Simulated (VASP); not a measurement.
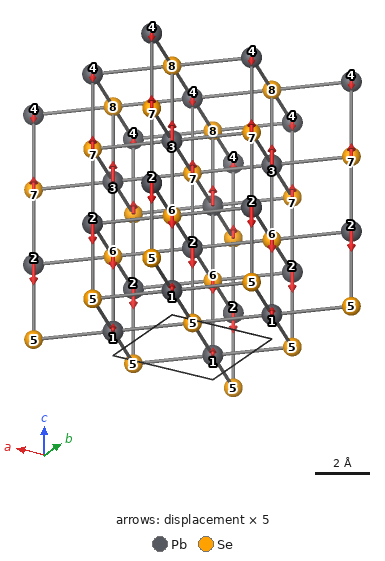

This is a relaxation of a slab of composition PbSe. The starting structure is drawn; red arrows show the displacements, 5 times their true length.

The picture is a ball-and-stick view of the cell of the calculation, outlined in the plane, without the vacuum, seen from a free direction.

The run lets the atoms move in a fixed cell.

Level of theory: VASP 6.6.1, Kohn-Sham DFT of a periodic cell, PBE, VASP PAW PBE potentials, recommended.

Input file:
```
SYSTEM = PbSe
ALGO = Normal
DIPOL = 0.5 0.5 0.500
EDIFF = 1E-7
EDIFFG = -0.01
ENCUT = 230
GGA = PE
IBRION = 2
IDIPOL = 3
ISIF = 2
ISMEAR = 0
KPAR = 2
LASPH = .True.
LCHARG = .False.
LDIPOL = .True.
LREAL = .False.
LWAVE = .False.
NELM = 120
NSW = 90
PREC = Accurate
SIGMA = 0.03
```

Run as
```bash
cat potpaw_PBE.64/Pb_d/POTCAR potpaw_PBE.64/Se/POTCAR > POTCAR
mpirun -np 2 vasp_std > vasp.out
```

> Atoms of which element are displaced furthest, and by how much?

Lead: up to 0.17 Å, against 0.11 Å for selenium.

> What happened in the run?

The largest moves relative to the layer's centre, 0.17 Å, are those of Pb2 and Pb3. Pb2 goes along the normal (−c). By element the largest moves are Pb 0.17 Å, Se 0.11 Å. The lattice vectors keep their values. Among the contacts that change: Pb2–Se7 3.074 → 3.356 Å, Pb1–Se6 3.074 → 2.896 Å, Pb2–Se5 3.074 → 2.921 Å. Among the angles between lasting bonds that change: Se5–Pb1–Se5 180.0° → 176.9°, Pb1–Se5–Pb1 180.0° → 176.9°, Se6–Pb2–Se6 180.0° → 177.8°. The energy falls by 0.134 eV per cell of the calculation in 14 geometry steps. The largest force component goes from 0.4 to 0.0088 eV/Å.

Run time: the PBE relaxation behind this (8 atoms in its input) took 4.6 min on 2 MPI ranks of AMD EPYC 9R45 (Zen 5). The host was shared with other jobs, which can slow a run.
